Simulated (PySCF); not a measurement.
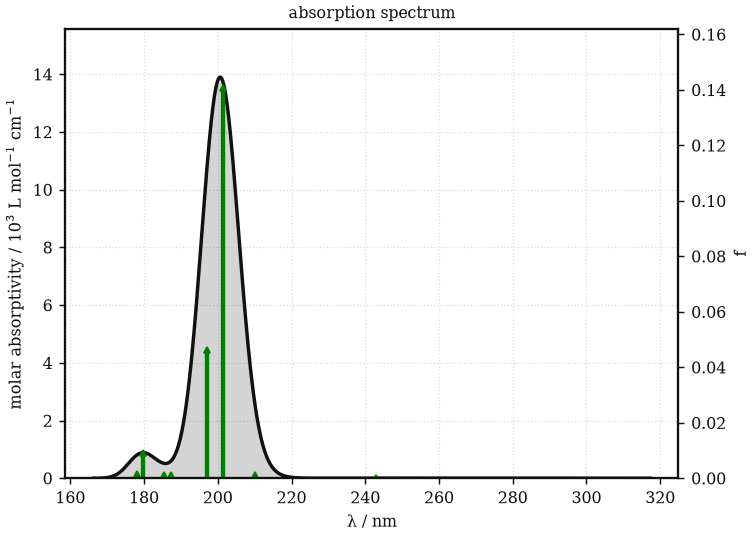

Computed absorption of C₃H₇BrO₂Si, SMILES CO[SiH2]O/C=C\Br. Vertical TDDFT excitations, B3LYP/def2-SVPD with PySCF 2.14.0, at a GFN2-xTB geometry (no frequency check), gas phase. Only the first 8 singlet excitations are included; each is broadened by a Gaussian of 1/e half-width 0.20 eV. Sticks give oscillator strengths (right axis).

Q: Does any vertical transition fall in the visible?

A: No singlet lies below 3.1 eV (beyond 400 nm), so at this level no vertical transition falls in the visible.

Q: Which of the computed transitions is the brightest, and what character does the calculation give it?

A: S3 at 6.15 eV (202 nm), f = 0.141, mainly HOMO → LUMO+1 (79 %).

Note: states above the negative HOMO energy depend on the basis; the tight-binding geometry is rougher than a DFT one and adds to the error; spin-orbit coupling is left out, and with Br it can shift these levels and split any degenerate set; one conformer of a flexible molecule; core orbitals are frozen in the response.

Time and hardware: the TDDFT B3LYP/def2-SVPD run behind this (14 atoms in its input) took 1.7 min (wall time) on one thread of Arm Neoverse N1, with a peak memory of 0.86 GiB. The host was shared with other jobs.
